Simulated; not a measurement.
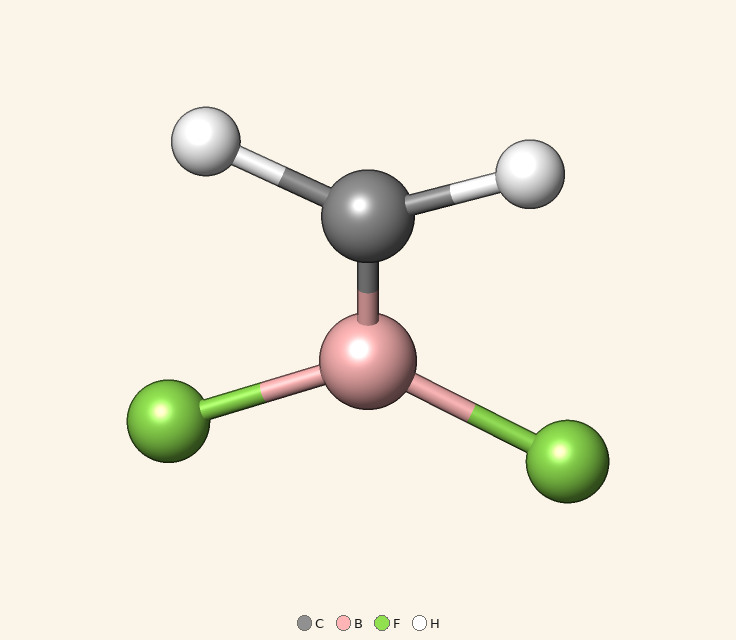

The picture shows the input geometry.

The calculation was set up as follows.

```yaml
crystal:
  periodic: [false, false, false]
  atoms:
    - {symbol: C, position_ang: [-0.299405, 0.439721, -0.175050]}
    - {symbol: B, position_ang: [0.244276, -0.358803, 0.142810]}
    - {symbol: F, position_ang: [0.109090, -0.650701, 1.447979]}
    - {symbol: F, position_ang: [0.983386, -0.953956, -0.809261]}
    - {symbol: H, position_ang: [-0.163511, 0.638682, -1.220247]}
    - {symbol: H, position_ang: [-0.873836, 0.885056, 0.613768]}
basis:
  gaussian: {orbitals: def2-SVPD}
total_charge: -1
hamiltonian: {xc: pbe, dispersion: d4}
relax: {f_tol: 0.03, max_steps: 250}
```

Command:

```sh
dft run in.yaml --threads 2 --pin off --events-out ev --progress --plain --max-ram 4352MiB
```

Result (its end):

```
mean field -7170.48070300 eV, -263.5103055090 hartree, gradient 2.7e-5 eV, S^2 0.000000; 1 other end points of the search recorded, 0 dependent functions left out
the calculation of the forces begins
reference -7170.48074227 eV, -263.5103069519 hartree; 16, 16 occupied and 86, 86 virtual orbitals, 826 factors
Total energy: -7170.56941338 eV, -263.5135655552 hartree
Atom 0 at    -0.431354     0.632549    -0.252052 Å, force     0.002881    -0.012981     0.002864 eV/Å
Atom 1 at     0.346286    -0.512846     0.203020 Å, force     0.029425     0.006697     0.010503 eV/Å
Atom 2 at     0.379439    -1.016770     1.522788 Å, force    -0.005195    -0.002029    -0.021220 eV/Å
Atom 3 at     1.201276    -1.301826    -0.599056 Å, force    -0.018114     0.002448     0.012129 eV/Å
Atom 4 at    -0.414671     0.983890    -1.297504 Å, force    -0.002372     0.002196    -0.007620 eV/Å
Atom 5 at    -1.080976     1.215001     0.422803 Å, force    -0.006625     0.003669     0.003343 eV/Å
Dipole moment:     0.192140    -0.281150     0.112190 e Å
```

Cost: a run of the calculation behind this (6 atoms in its input) took 8 s of wall time on 2 threads of Arm Neoverse V2. The host was shared, so the time is rough. The program was a development build.
